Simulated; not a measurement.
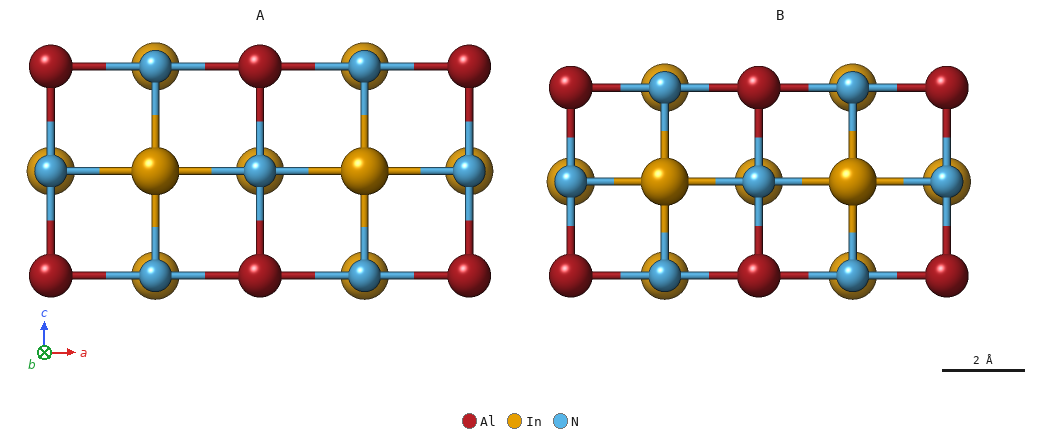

Two geometries of crystalline AlIn3N4 (a generated structure, set up in Pm-3m) (coarse preliminary run), drawn at one scale. One is the start of a relaxation, the other its converged end. Style: ball-and-stick. Shown: the cell of the calculation, repeated 2 × 1 × 1 with one cell outlined, along the b axis.

Computed with DFT PBE, scalar-relativistic, plane waves, PAW. Set-up: plane-wave cutoff 420 eV; k-point mesh 4 × 4 × 4; occupations gaussian; smearing width 0.1 eV; no spin polarisation; cell and atoms relaxed; force threshold 0.04 eV/Å; at most 70 steps.

Q: Which geometry has the lower energy?

A: Structure B is the relaxed one. The energy falls by 499 meV per atom in 4 accepted moves (5 points after the start). All forces vanish by symmetry, so only the cell relaxes. Pressure: −25.35 GPa at the start and −0.33 GPa at the end. At 1 point the geometry stayed and the basis and grid were re-selected for the new cell (energy shift of 3.3 meV per atom at most each time). The atoms keep their places relative to the cell (all moves are under 0.005 Å). Cell: a = b = c 5.108 → 4.590 Å (−10.1 %). Volume −27.4 %. Near-neighbour distances that change, for instance: In–N 2.554 → 2.295 Å, Al–N 2.554 → 2.295 Å. The space group stays Pm-3m (No. 221). The run took 8.5 s on 1 thread of AMD EPYC 9R45 96-Core Processor (Zen 5), on a shared host, peak memory 0.42 GiB.
